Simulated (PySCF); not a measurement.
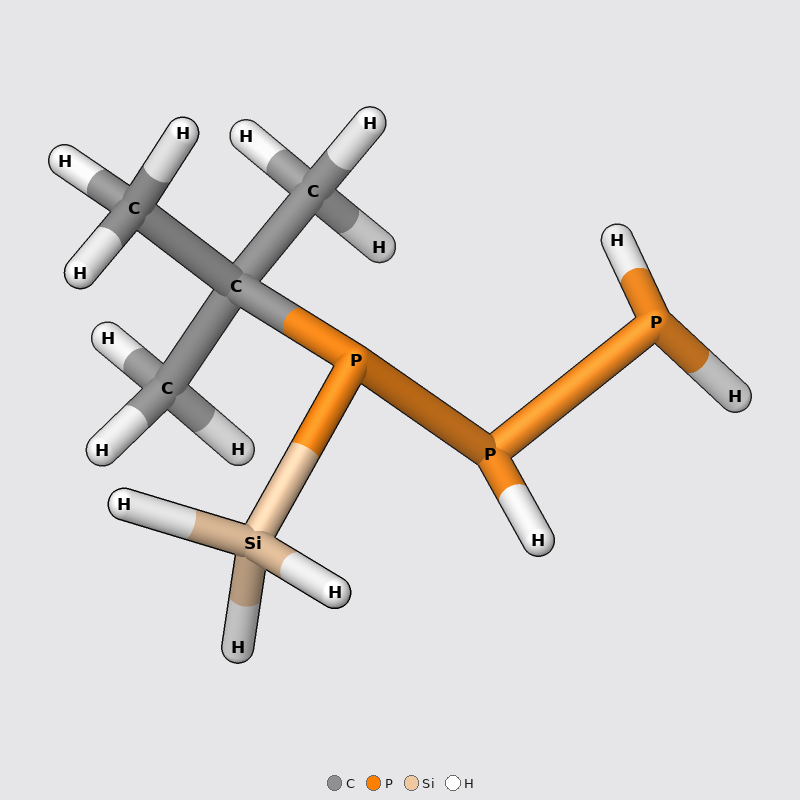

The computed structure is the end point of a GFN2-xTB optimisation. No frequency run is at hand to confirm it as a minimum. Properties computed with PBE0/pcSseg-1, gas phase (PySCF 2.14.0).

> Give the LUMO energy (Kohn–Sham orbital) at this level.

−0.20 eV.

> Give the dipole moment at this level.

1.57 D.

> What is the HOMO energy (Kohn–Sham orbital)?

−6.27 eV.

The geometry is semi-empirical. Around P, Si such bond lengths and angles can be off by a tenth of an ångström or more and by several degrees, and values that hang on the shape move with them.

Run time: the PBE0/pcSseg-1 NMR shielding run behind this (23 atoms in its input) took 58 s (wall time) on one thread of Arm Neoverse V1, with a peak memory of 1.1 GiB. The host was shared with other jobs, which can slow a run.
